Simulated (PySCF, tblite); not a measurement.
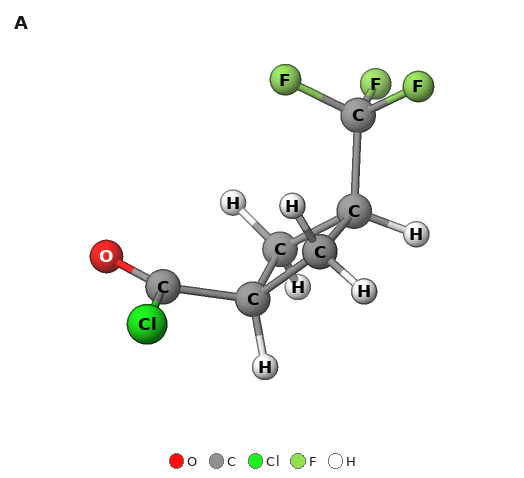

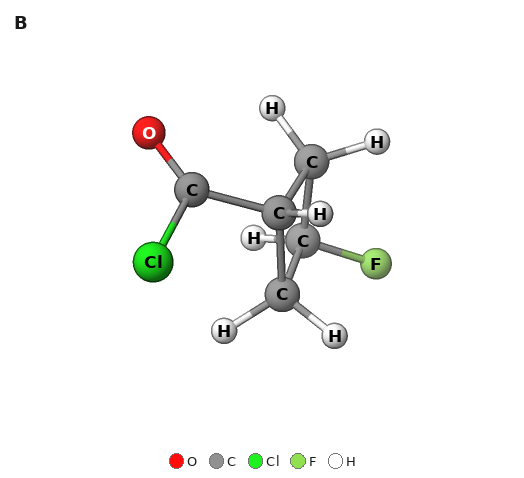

Two related species, optimised with GFN2-xTB; properties computed with PySCF 2.14.0. Both: charge 0, singlet.

Question. Identify both.

Answer. A is C6H6ClF3O (O=C(Cl)[C@H]1C[C@@H](C(F)(F)F)C1), B is C5H6ClFO (O=C(Cl)[C@H]1C[C@H](F)C1).

Compare them. With PBE0/pcSseg-1: dipole moment (D), HOMO–LUMO gap (eV), HOMO energy (Kohn–Sham orbital) (eV), shielding of O (ppm), Hirshfeld charge of O (e), IAO charge of O (e). With GFN2-xTB: mean O–C length (Å).

```csv
quantity,A,B
dipole moment (D),3.63,1.39
HOMO–LUMO gap (eV),7.48,7.48
HOMO energy (Kohn–Sham orbital) (eV),−8.73,−8.70
shielding of O (ppm),−253.5,−250.8
Hirshfeld charge of O (e),−0.19,−0.19
IAO charge of O (e),−0.34,−0.34
mean O–C length (Å),1.182,1.184
```

Each is one conformer, and GFN2-xTB frequency runs at these geometries show minima.

Run times: of two of the runs behind this (PBE0/pcSseg-1 NMR shielding; inputs of 14 to 17 atoms), the shorter took 68 s of wall time and the longer 70 s, on one thread (processor not recorded).
